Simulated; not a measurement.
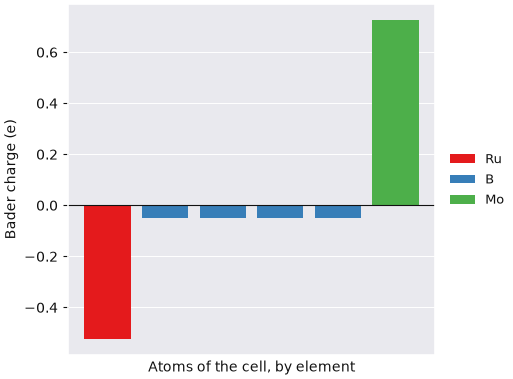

Bader charges of the atoms (positive: electrons lost).

Structure: B$_{4}$MoRu, space group P-43m (No. 215), 6 atoms in the cell.

Level of theory: DFT PBE, scalar-relativistic, plane waves, PAW, spin-polarised, 8×8×8 k mesh, 420 eV cutoff.

**Which way does charge flow, and how much?**

The Bader charges are Mo +0.73 e, B −0.05 e and Ru −0.52 e. Summed over the cell, Mo gives up most (0.7 e) and Ru takes most (0.5 e).

The structure is an invented one, so it need not be a known or stable phase.

Time and hardware: the run behind this (6 atoms in its input, 3 SCF iterations) needed 2.5 min on one thread of Arm Neoverse V1, with a peak memory of 0.53 GiB. The host was shared with other jobs. The program was a development build.
